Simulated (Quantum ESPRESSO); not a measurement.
# Band gap under strain: 2H-WSe₂ monolayer

Runs of 2H-WSe₂ monolayer, by LDA in Quantum ESPRESSO; each point is a run of its own. Spin–orbit coupling is left out.

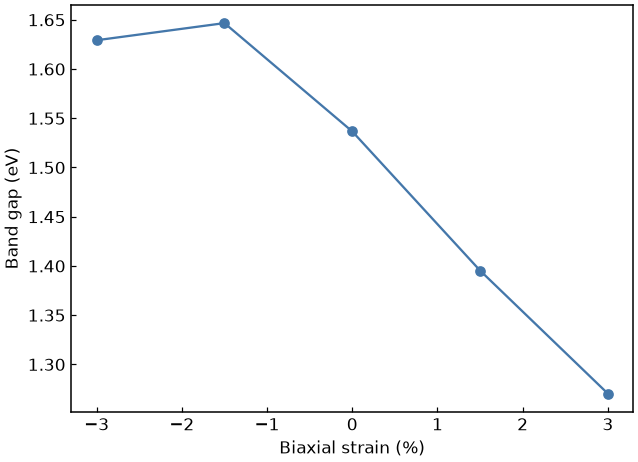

The gap is 1.54 eV in the starting cell, from which the strain counts, 1.63 eV at −3 % and 1.27 eV at +3 %. Among these cells the one at −3 % has the lowest energy, so the starting cell isn't quite the equilibrium of this functional. It is widest at -1.5 %. The gaps are taken between the mesh's k-points, so a finer mesh can make them a little smaller.

Values given without a source come from calculations.

The run (Quantum ESPRESSO, whole script of 5 runs, LDA, WSe2, k-mesh 12×12×1, cutoff 40 Ry) took 7.4 min on 2 MPI ranks of Arm Neoverse N1, shared host.

[This study's Quantum ESPRESSO runs used version 7.5.]
